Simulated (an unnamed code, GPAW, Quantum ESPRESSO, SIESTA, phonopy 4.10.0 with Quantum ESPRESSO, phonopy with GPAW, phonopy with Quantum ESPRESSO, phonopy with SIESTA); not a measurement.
**CaSc3 (Pm-3m): modes at Γ in several programs**

Wanted: relaxed cell and Γ modes of CaSc3 (Pm-3m), from more than one program.

Main program and level: Quantum ESPRESSO 7.5; DFT LDA, plane waves, GBRV ultrasoft pseudopotentials (first level).

The structure was built from a prototype and need not be the compound's stable phase.

**1. The structure**

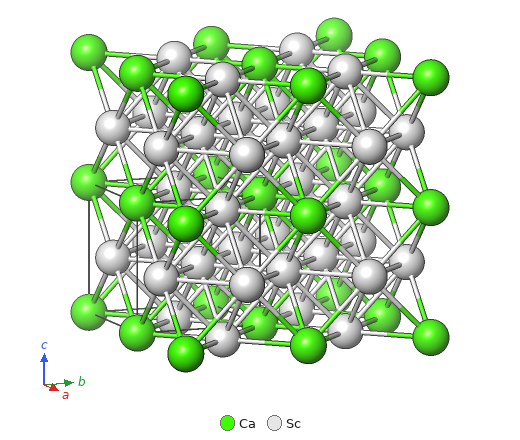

Start, viewed slightly off an axis; calcium green, scandium white. 2×2×2 cells are drawn. Some periodic images of atoms are drawn too.

**2. A probe with smearing**

A cheap run with smearing and empty bands tells whether the crystal has a gap, which sets the smearing width and the k meshes later on.

This step: DFT LDA, scalar-relativistic, plane waves, PAW; PAW set soft_1 (unnamed code).

The input, input.yaml:

```yaml
crystal:
  lattice:
    - [4.82487091, 0.0, 0.0]
    - [0.0, 4.82487091, 0.0]
    - [0.0, 0.0, 4.82487091]
  atoms:
    - { symbol: Ca, position: [0.0, 0.0, 0.0] }
    - { symbol: Sc, position: [0.0, 0.5, 0.5] }
    - { symbol: Sc, position: [0.5, 0.0, 0.5] }
    - { symbol: Sc, position: [0.5, 0.5, 0.0] }
kpoints:
  mp_grid: { grid: [4, 4, 4] }
hamiltonian:
  xc: lda
  pseudopotentials: { kind: paw, paw: { folder: soft_1 }, xc_functional: pbe }
scf:
  occupations: { method: gaussian, width: 0.1 }
output:
  forces: true
  stress: true
  eigenvalues: true
```

The run is started by

```console
$ dft run input.yaml --threads 4 --pin off --max-ram 9216MiB --backend cpu --events-out ev --progress --plain --runs-dir out
```

Numbers of over 12 decimals in the logs are rounded to 6 here.

The program printed:

```text
Engine: dft, aarch64-unknown-linux-gnu
Pseudopotentials: kind: paw
Pseudopotential: Ca, paw, valence charge 10, recommended cutoff 420 eV (normal), soft_1/Ca.paw
Pseudopotential: Sc, paw, valence charge 11, recommended cutoff 420 eV (normal), soft_1/Sc.paw
Functional definition: SPW92
  exchange = slater_x
  correlation = pw_c
Crystal: 4 atoms, lattice volume = 112.320 Å³
Basis set: ecut = 420 eV, 2205 PW (Γ)
Bands: 26, of which v1, the nominal top of the filled ones, is band 22 counted from 1 (21 counted from 0)
Symmetry: 48 space group operations
Space group: Pm-3m (ITA 221), of the structure as read, at distance tolerance 4.8e-5 Å
k-points: 10 of 64
Non-local potential: Ca, projectors of the file, l = 0: 3, l = 1: 2, l = 2: 2
Non-local potential: Sc, projectors of the file, l = 0: 3, l = 1: 2, l = 2: 3, l = 3: 1
PAW form: soft (Blöchl's): semilocal exchange-correlation on the pseudo side does not see the compensation charge
[...]
E_smearing   = -0.035964  (= −TS)
  E_closure    = 0.000000  (closes the sum)
  Σ components = -8038.612024   (vs F -8038.612024, Δ=0.00e0)
--- Forces (eV/Å), atoms counted from 1 ---
  atom   1  Ca    -0.00000000    -0.00000000    -0.00000000
  atom   2  Sc     0.00000000     0.00000000     0.00000000
  atom   3  Sc     0.00000000    -0.00000000    -0.00000000
  atom   4  Sc     0.00000000    -0.00000000     0.00000000
  max |Σ_I F_I| component: 6.09e-29 eV/Å
--- Stress (GPa, compression-positive) ---
       -4.151078       0.000000       0.000000
        0.000000      -4.151078       0.000000
        0.000000       0.000000      -4.151078
  P = ⅓ Tr σ = -4.1511 GPa (-41.511 kbar)
--- Band table (eV; the first three rows and the last of 10) ---
  k-point 0: bands = [... 18 lower, 6.4173, 6.4212, 7.2424, 7.2424, 7.2424, 9.2018, 9.2018, 9.2018]
  k-point 1: bands = [... 18 lower, 6.7245, 6.7804, 7.4116, 7.4116, 7.4575, 8.7263, 8.7263, 8.8743]
  k-point 2: bands = [... 18 lower, 7.1140, 7.3080, 7.8387, 7.8387, 7.8575, 8.0233, 8.0233, 8.3729]
  k-point 9: bands = [... 18 lower, 6.0257, 6.3065, 7.7037, 7.9529, 7.9529, 7.9529, 8.7780, 8.7780]
[key lines of the parts left out:]
SCF converged after 8 iterations
Free energy (F): -8038.612024 eV
Fermi energy:    7.633142 eV
```

It took 0.62 s on 4 threads of Arm Neoverse V2, shared host; peak memory 0.36 GiB; 2 s of CPU time.

Worked out from the results:

```yaml
pressure: -4.151 GPa
volume_per_atom: 28.08 Å³
gap_on_the_k_mesh: 0 eV
```

No gap opens on this mesh, so smearing is kept; the start stands at -4.2 GPa.

**3. The level's own cell, Quantum ESPRESSO LDA**

A level has its own equilibrium cell, which is sought here; levels that aren't relaxed below take the first one's cell. Plane waves with GBRV ultrasoft potentials: the basis doesn't move with the atoms and converges with the cutoff.

This step: DFT LDA, plane waves, GBRV ultrasoft pseudopotentials (Quantum ESPRESSO 7.5).

The input, relax.py:

```python
import os
import numpy as np
from ase.io import read, write
from ase.calculators.espresso import Espresso, EspressoProfile
from ase.constraints import FixSymmetry
from ase.optimize import BFGS
from ase.filters import FrechetCellFilter

def calculator(label):
    return Espresso(profile=EspressoProfile(command='mpirun -n 4 pw.x -nk 4', pseudo_dir=os.path.abspath('pseudo')), directory=label,
                    pseudopotentials={'Ca': 'Ca.upf', 'Sc': 'Sc.upf'}, kpts=(10, 10, 10),
                    input_data=dict(ecutwfc=54.0, ecutrho=324.0, occupations='smearing', smearing='fd', degauss=0.00735, conv_thr=1e-10,
                                    mixing_beta=0.7, electron_maxstep=200, tprnfor=True, tstress=True, disk_io='none'))

atoms = read('POSCAR')
atoms.set_constraint(FixSymmetry(atoms, symprec=1e-3))
atoms.calc = calculator('relax')
opt = BFGS(FrechetCellFilter(atoms), trajectory='relax.traj')
if not opt.run(fmax=0.002, steps=80):
    raise RuntimeError('relaxation not converged')
print('cell', atoms.cell.cellpar().round(4), 'volume per atom', round(atoms.get_volume() / len(atoms), 4))
```

The input, POSCAR:

```
Ca Sc
 1.0000000000000000
     4.8248709099999996    0.0000000000000000    0.0000000000000000
     0.0000000000000000    4.8248709099999996    0.0000000000000000
     0.0000000000000000    0.0000000000000000    4.8248709099999996
 Ca  Sc 
   1   3
Direct
  0.0000000000000000  0.0000000000000000  0.0000000000000000
  0.0000000000000000  0.5000000000000000  0.5000000000000000
  0.5000000000000000  0.0000000000000000  0.5000000000000000
  0.5000000000000000  0.5000000000000000  0.0000000000000000
```

The run is started by

```console
$ python relax.py
```

The program printed:

```text
[clock times left out]
Step          Energy          fmax
BFGS:    0    -4867.615933        0.701576
BFGS:    1    -4867.636068        0.656864
BFGS:    2    -4867.770741        0.052793
BFGS:    3    -4867.771697        0.003396
BFGS:    4    -4867.771693        0.000000
cell [ 4.6508  4.6508  4.6508 90.     90.     90.    ] volume per atom 25.1493
```

The steps of the relaxation:

| step | energy less that of the first step (eV) | volume (Å³) |
| --- | --- | --- |
| 1 | 0.0000 | 112.32 |
| 2 | -0.0201 | 111.48 |
| 3 | -0.1548 | 99.82 |
| 4 | -0.1558 | 100.65 |
| 5 | -0.1558 | 100.60 |

| conventional cell, symmetrised | before | after | change |
| --- | --- | --- | --- |
| a (Å) | 4.825 | 4.651 | -3.6 % |
| b (Å) | 4.825 | 4.651 | -3.6 % |
| c (Å) | 4.825 | 4.651 | -3.6 % |
| volume (Å³/atom) | 28.08 | 25.15 | -10.4 % |

The relaxed structure:

```
Ca Sc
1.0
     4.65081    0.00000    0.00000
     0.00000    4.65081    0.00000
     0.00000    0.00000    4.65081
Ca Sc
1 3
Direct
  0.00000 0.00000 0.00000
  0.00000 0.50000 0.50000
  0.50000 0.00000 0.50000
  0.50000 0.50000 0.00000
```

Numbers from this step:

```yaml
volume_per_atom: 25.15 Å³
```

The cutoff is raised for this step, since the stress converges more slowly than the forces and a low one would shrink the cell.

**4. Displaced cells, Quantum ESPRESSO LDA (own cell)**

At the zone centre all cells move alike, so single atoms of the unit cell are moved, by 0.03 Å along the few directions that symmetry leaves unlike.

The input, forces.py:

```python
import os
import numpy as np
from ase.io import read, write
from ase.calculators.espresso import Espresso, EspressoProfile
from glob import glob

def calculator(label):
    return Espresso(profile=EspressoProfile(command='mpirun -n 4 pw.x -nk 4', pseudo_dir=os.path.abspath('pseudo')), directory=label,
                    pseudopotentials={'Ca': 'Ca.upf', 'Sc': 'Sc.upf'}, kpts=(10, 10, 10),
                    input_data=dict(ecutwfc=40.0, ecutrho=240.0, occupations='smearing', smearing='fd', degauss=0.00735, conv_thr=1e-10,
                                    mixing_beta=0.7, electron_maxstep=200, tprnfor=True, tstress=False, disk_io='none'))

forces = []
for name in sorted(glob('POSCAR-*')):
    atoms = read(name, format='vasp')
    atoms.calc = calculator(name.replace('POSCAR', 'disp'))
    forces.append(atoms.get_forces())
    print(name, 'energy', round(atoms.get_potential_energy(), 6), 'eV  largest force', round(float(abs(forces[-1]).max()), 5), 'eV/A', flush=True)
np.save('forces.npy', np.array(forces))
```

The input, POSCAR:

```
Ca Sc
 1.0000000000000000
     4.6508074999999982    0.0000000000000000    0.0000000000000000
     0.0000000000000000    4.6508074999999982    0.0000000000000000
     0.0000000000000000    0.0000000000000000    4.6508074999999982
 Ca  Sc 
   1   3
Direct
  0.0000000000000000  0.0000000000000000  0.0000000000000000
  0.0000000000000000  0.5000000000000000  0.5000000000000000
  0.5000000000000000  0.0000000000000000  0.5000000000000000
  0.5000000000000000  0.5000000000000000  0.0000000000000000
```

The input, displace.py:

```python
import phonopy
from phonopy.interface.calculator import read_crystal_structure, write_supercells_with_displacements

cell, info = read_crystal_structure('POSCAR', interface_mode='vasp')
ph = phonopy.Phonopy(cell, supercell_matrix=[1, 1, 1], primitive_matrix='P')
ph.generate_displacements(distance=0.03)
write_supercells_with_displacements('vasp', ph.supercell, ph.supercells_with_displacements)
ph.save('phonopy_disp.yaml')
print(len(ph.supercells_with_displacements), 'displaced supercells of', len(ph.supercell), 'atoms')
```

The run is started by

```console
$ python displace.py
$ python forces.py
```

The program printed:

```text
POSCAR-001 energy -4867.758283 eV  largest force 0.14634 eV/A
POSCAR-002 energy -4867.75867 eV  largest force 0.09978 eV/A
```

The largest force components lie between 0.100 and 0.15 eV/Å. The forces are taken at 40 Ry, well under the cutoff of the relaxation, so they carry a larger basis error.

**5. From forces to phonons, Quantum ESPRESSO LDA (own cell)**

Forces over shifts give the constants, symmetry fills in the rest, and the drift of the forces is removed so that the acoustic modes vanish at Γ.

The input, phonons.py:

```python
import numpy as np
import phonopy

ph = phonopy.load('phonopy_disp.yaml', produce_fc=False, is_nac=False)
f = np.load('forces.npy')
ph.forces = f - f.mean(axis=1, keepdims=True)
ph.produce_force_constants()
ph.symmetrize_force_constants()
ph.run_qpoints([[0, 0, 0]])
print('THz', np.round(ph.qpoints.frequencies[0], 3))
ph.set_irreps([0, 0, 0], degeneracy_tolerance=0.05)
ph.show_irreps()
```

The run is started by

```console
$ python phonons.py
```

The program printed:

```text
THz [-0.     0.     0.     5.012  5.012  5.012  5.609  5.609  5.609  6.607
  6.607  6.607]

-------------------------------
  Irreducible representations
-------------------------------
q-point: [0. 0. 0.]
Point group: m-3m
Point group at q-point: m-3m

Original rotation matrices:

     1         2         3         4         5         6
 --------  --------  --------  --------  --------  --------
  1  0  0  -1  0  0   0 -1  0   0  1  0  -1  0  0   1  0  0
  0  1  0   0 -1  0   1  0  0  -1  0  0   0 -1  0   0  1  0
  0  0  1   0  0 -1   0  0  1   0  0 -1   0  0  1   0  0 -1

     7         8         9        10        11        12
 --------  --------  --------  --------  --------  --------
  0  1  0   0 -1  0   1  0  0  -1  0  0   0 -1  0   0  1  0
 -1  0  0   1  0  0   0 -1  0   0  1  0  -1  0  0   1  0  0
  0  0  1   0  0 -1   0  0 -1   0  0  1   0  0 -1   0  0  1

    13        14        15        16        17        18
 --------  --------  --------  --------  --------  --------
 -1  0  0   1  0  0   0  1  0   0 -1  0   0  0  1   0  0 -1
  0  1  0   0 -1  0   1  0  0  -1  0  0   1  0  0  -1  0  0
  0  0 -1   0  0  1   0  0 -1   0  0  1   0  1  0   0 -1  0

    19        20        21        22        23        24
 --------  --------  --------  --------  --------  --------
  0  0  1   0  0 -1   0  0  1   0  0 -1   0  0  1   0  0 -1
  0 -1  0   0  1  0  -1  0  0   1  0  0   0  1  0   0 -1  0
  1  0  0  -1  0  0   0 -1  0   0  1  0  -1  0  0   1  0  0

    25        26        27        28        29        30
 --------  --------  --------  --------  --------  --------
  0  0 -1   0  0  1   0  0 -1   0  0  1   0  0 -1   0  0  1
  1  0  0  -1  0  0   0 -1  0   0  1  0  -1  0  0   1  0  0
  0 -1  0   0  1  0  -1  0  0   1  0  0   0  1  0   0 -1  0

    31        32        33        34        35        36
 --------  --------  --------  --------  --------  --------
  0  0 -1   0  0  1   0  1  0   0 -1  0   1  0  0  -1  0  0
[...]
37        38        39        40        41        42
 --------  --------  --------  --------  --------  --------
[...]
43        44        45        46        47        48
 --------  --------  --------  --------  --------  --------
[...]
Transformation matrix:

 1.000  0.000  0.000
 0.000  1.000  0.000
 0.000  0.000  1.000

Rotation matrices after transformation matrix:

     E         i        C4        S4       C4^2       sgh
 --------  --------  --------  --------  --------  --------
[...]
C4        S4       C4^2       sgh       C2        sgd
 --------  --------  --------  --------  --------  --------
[...]
C4^2       sgh       C2        sgd       C3        S6
 --------  --------  --------  --------  --------  --------
[...]
C2        sgd       C3        S6        C4        S4
 --------  --------  --------  --------  --------  --------
[...]
C3        S6        C2        sgd       C3        S6
 --------  --------  --------  --------  --------  --------
[...]
C4        S4        C3        S6        C4        S4
 --------  --------  --------  --------  --------  --------
[...]
0  1  0   0 -1  0   0  0  1   0  0 -1   0  0  1   0  0 -1
  1  0  0  -1  0  0   1  0  0  -1  0  0   0 -1  0   0  1  0

    C3        S6        C2        sgd       C3        S6
 --------  --------  --------  --------  --------  --------
  0 -1  0   0  1  0  -1  0  0   1  0  0   0 -1  0   0  1  0
  0  0  1   0  0 -1   0  0  1   0  0 -1   0  0 -1   0  0  1
 -1  0  0   1  0  0   0  1  0   0 -1  0   1  0  0  -1  0  0

    C2        sgd       C3        S6        C4        S4
 --------  --------  --------  --------  --------  --------
 -1  0  0   1  0  0   0  1  0   0 -1  0   1  0  0  -1  0  0
  0  0 -1   0  0  1   0  0 -1   0  0  1   0  0 -1   0  0  1
  0 -1  0   0  1  0  -1  0  0   1  0  0   0  1  0   0 -1  0

Character table:

  1 (  -0.000): T1u
    ( 3,   0.0) ( 3, 180.0) ( 1,   0.0) ( 1, 180.0) ( 1, 180.0) ( 1,   0.0)
    ( 1,   0.0) ( 1, 180.0) ( 1, 180.0) ( 1,   0.0) ( 1, 180.0) ( 1,   0.0)
    ( 1, 180.0) ( 1,   0.0) ( 1, 180.0) ( 1,   0.0) ( 0,   0.0) ( 0,   0.0)
    ( 1, 180.0) ( 1,   0.0) ( 0,   0.0) ( 0,   0.0) ( 1,   0.0) ( 1, 180.0)
    ( 0,   0.0) ( 0,   0.0) ( 1, 180.0) ( 1,   0.0) ( 0,   0.0) ( 0,   0.0)
    ( 1,   0.0) ( 1, 180.0) ( 0,   0.0) ( 0,   0.0) ( 1,   0.0) ( 1, 180.0)
    ( 0,   0.0) ( 0,   0.0) ( 1, 180.0) ( 1,   0.0) ( 0,   0.0) ( 0,   0.0)
    ( 1, 180.0) ( 1,   0.0) ( 0,   0.0) ( 0,   0.0) ( 1,   0.0) ( 1, 180.0)

  4 (   5.012): T1u
    ( 3,   0.0) ( 3, 180.0) ( 1,   0.0) ( 1, 180.0) ( 1, 180.0) ( 1,   0.0)
    ( 1,   0.0) ( 1, 180.0) ( 1, 180.0) ( 1,   0.0) ( 1, 180.0) ( 1,   0.0)
    ( 1, 180.0) ( 1,   0.0) ( 1, 180.0) ( 1,   0.0) ( 0,   0.0) ( 0,   0.0)
    ( 1, 180.0) ( 1,   0.0) ( 0,   0.0) ( 0,   0.0) ( 1,   0.0) ( 1, 180.0)
    ( 0,   0.0) ( 0,   0.0) ( 1, 180.0) ( 1,   0.0) ( 0,   0.0) ( 0,   0.0)
    ( 1,   0.0) ( 1, 180.0) ( 0,   0.0) ( 0,   0.0) ( 1,   0.0) ( 1, 180.0)
    ( 0,   0.0) ( 0,   0.0) ( 1, 180.0) ( 1,   0.0) ( 0,   0.0) ( 0,   0.0)
    ( 1, 180.0) ( 1,   0.0) ( 0,   0.0) ( 0,   0.0) ( 1,   0.0) ( 1, 180.0)

  7 (   5.609): T2u
[...]
10 (   6.607): T1u
    ( 3,   0.0) ( 3, 180.0) ( 1,   0.0) ( 1, 180.0) ( 1, 180.0) ( 1,   0.0)
    ( 1,   0.0) ( 1, 180.0) ( 1, 180.0) ( 1,   0.0) ( 1, 180.0) ( 1,   0.0)
    ( 1, 180.0) ( 1,   0.0) ( 1, 180.0) ( 1,   0.0) ( 0,   0.0) ( 0,   0.0)
    ( 1, 180.0) ( 1,   0.0) ( 0,   0.0) ( 0,   0.0) ( 1,   0.0) ( 1, 180.0)
    ( 0,   0.0) ( 0,   0.0) ( 1, 180.0) ( 1,   0.0) ( 0,   0.0) ( 0,   0.0)
    ( 1,   0.0) ( 1, 180.0) ( 0,   0.0) ( 0,   0.0) ( 1,   0.0) ( 1, 180.0)
    ( 0,   0.0) ( 0,   0.0) ( 1, 180.0) ( 1,   0.0) ( 0,   0.0) ( 0,   0.0)
    ( 1, 180.0) ( 1,   0.0) ( 0,   0.0) ( 0,   0.0) ( 1,   0.0) ( 1, 180.0)
```

Worked out from the results:

```yaml
highest_optical_zone_centre_mode_no_lo_to_term: 220.4 cm⁻¹
lowest_optical_zone_centre_mode: 167.2 cm⁻¹
```

No LO-TO term; unit eigenvectors of the mass-weighted matrix. The modes at Γ (shares of kinetic energy by element, %):

| mode | frequency (cm⁻¹) | symmetry | Ca % | Sc % |
| --- | --- | --- | --- | --- |
| 1 | 0.0 | T1u | 23 | 77 |
| 2 | 0.0 | T1u | 23 | 77 |
| 3 | 0.0 | T1u | 23 | 77 |
| 4 | 167.2 | T1u | 21 | 79 |
| 5 | 167.2 | T1u | 21 | 79 |
| 6 | 167.2 | T1u | 21 | 79 |
| 7 | 187.1 | T2u | 0 | 100 |
| 8 | 187.1 | T2u | 0 | 100 |
| 9 | 187.1 | T2u | 0 | 100 |
| 10 | 220.4 | T1u | 56 | 44 |
| 11 | 220.4 | T1u | 56 | 44 |
| 12 | 220.4 | T1u | 56 | 44 |

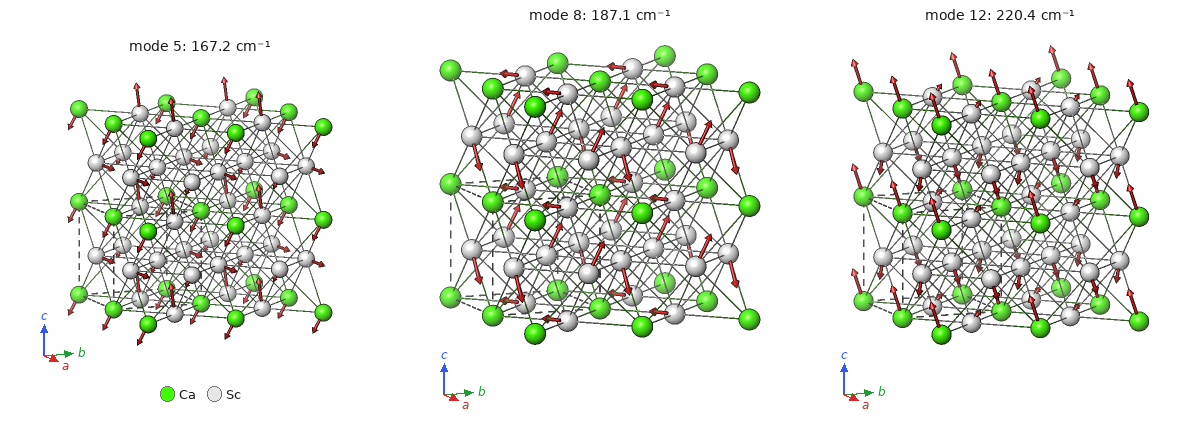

Displacement patterns of modes 5, 8 and 12 at Γ; arrows are exaggerated. 2×2×2 cells are drawn. Some periodic images of atoms are drawn too.

The lowest optical mode at Γ lies at 167 cm⁻¹.

**6. Relaxing the cell, GPAW LDA**

A level has its own equilibrium cell, which is sought here; levels that aren't relaxed below take the first one's cell. Plane waves don't move with the atoms and converge with the cutoff; the PAW setups add fixed atomic parts.

This step: DFT LDA, scalar-relativistic, plane waves, GPAW PAW setups (GPAW 26.7.0).

The input, relax.py:

```python
import os
import numpy as np
from ase.io import read, write
from gpaw import GPAW, PW, FermiDirac
from ase.constraints import FixSymmetry
from ase.optimize import BFGS
from ase.filters import FrechetCellFilter

def calculator(label):
    return GPAW(mode=PW(650), xc='LDA', kpts={'size': (10, 10, 10), 'gamma': True}, occupations=FermiDirac(0.1),
                convergence={'forces': 1e-4, 'density': 1e-7}, maxiter=200, txt=label + '.txt')

atoms = read('POSCAR')
atoms.set_constraint(FixSymmetry(atoms, symprec=1e-3))
atoms.calc = calculator('relax')
opt = BFGS(FrechetCellFilter(atoms), trajectory='relax.traj')
if not opt.run(fmax=0.002, steps=80):
    raise RuntimeError('relaxation not converged')
print('cell', atoms.cell.cellpar().round(4), 'volume per atom', round(atoms.get_volume() / len(atoms), 4))
```

POSCAR is that of step 4.

The run is started by

```console
$ mpirun -n 4 gpaw python relax.py
```

The program printed:

```text
[clock times left out]
Step          Energy          fmax
BFGS:    0      -17.136621        0.034177
BFGS:    1      -17.136673        0.031634
BFGS:    2      -17.137032        0.000480
cell [ 4.6584  4.6584  4.6584 90.     90.     90.    ] volume per atom 25.2733
cell [ 4.6584  4.6584  4.6584 90.     90.     90.    ] volume per atom 25.2733
cell [ 4.6584  4.6584  4.6584 90.     90.     90.    ] volume per atom 25.2733
cell [ 4.6584  4.6584  4.6584 90.     90.     90.    ] volume per atom 25.2733
```

Step by step:

| step | energy less that of the first step (eV) | volume (Å³) |
| --- | --- | --- |
| 1 | 0.0000 | 100.60 |
| 2 | -0.0001 | 100.63 |
| 3 | -0.0004 | 101.09 |

| conventional cell, symmetrised | before | after | change |
| --- | --- | --- | --- |
| a (Å) | 4.651 | 4.658 | +0.2 % |
| b (Å) | 4.651 | 4.658 | +0.2 % |
| c (Å) | 4.651 | 4.658 | +0.2 % |
| volume (Å³/atom) | 25.15 | 25.27 | +0.5 % |

The relaxed structure:

```xyz
4
Lattice="4.6584 0.0000 0.0000 0.0000 4.6584 0.0000 0.0000 0.0000 4.6584" Properties=species:S:1:pos:R:3 pbc="T T T"
Ca    0.0000    0.0000    0.0000
Sc    0.0000    2.3292    2.3292
Sc    2.3292    0.0000    2.3292
Sc    2.3292    2.3292    0.0000
```

Worked out from the results:

```yaml
volume_per_atom: 25.27 Å³
```

Its volume is 0.5 % above that of the first level. The cutoff is raised for this step, since the stress converges more slowly than the forces and a low one would shrink the cell.

(Part 1 of 2 ends here.)

[Host names and launcher messages were left out of these logs when they were recorded.]

[Logs are printed without paths, hosts, clocks, repeated set-up lines and the standing remarks that a program may print on its own settings, such as how far it seeks lower states.]

[Hosts, paths, dates, database ids (printed as entryN), source tags and the programs' standing remarks are cut or masked in the printed files.]
